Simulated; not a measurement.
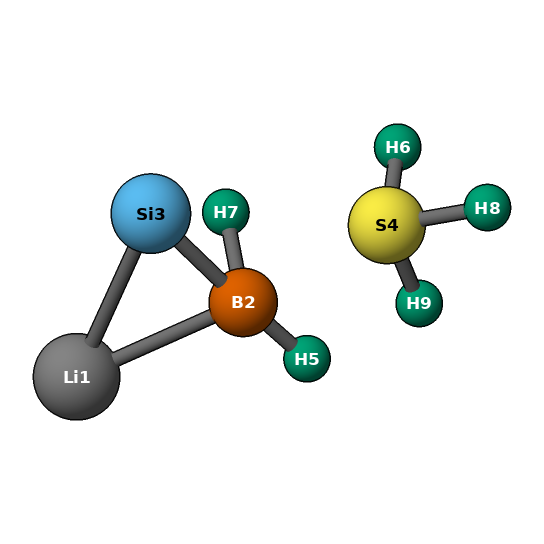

The questions are on Mulliken charges. Charge +1, singlet. The computed structure is the end point of a PBE0-D4/def2-TZVP optimisation. No frequency run is at hand to confirm it as a minimum. Properties computed with RKS PBE0-D4/def2-TZVP.

> Which atom carries the highest charge (most positive or least negative)?

Li1 (0.79 e).

> And the lowest?

B2 (−0.54 e).

List the Mulliken charges.

```json
{"atom": "Li1", "value (e)": "0.79"}
{"atom": "B2", "value (e)": "−0.54"}
{"atom": "Si3", "value (e)": "−0.30"}
{"atom": "S4", "value (e)": "0.03"}
{"atom": "H5", "value (e)": "0.09"}
{"atom": "H6", "value (e)": "0.29"}
{"atom": "H7", "value (e)": "0.16"}
{"atom": "H8", "value (e)": "0.20"}
{"atom": "H9", "value (e)": "0.29"}
```

Mulliken values depend strongly on the basis set and can even reverse the polarity of a bond.

Cost: the PBE0-D4/def2-TZVP run behind this (9 atoms in its input) took 35 s of wall time on 2 threads of Arm Neoverse V2. The host was shared, so the time is rough. The program was a development build.
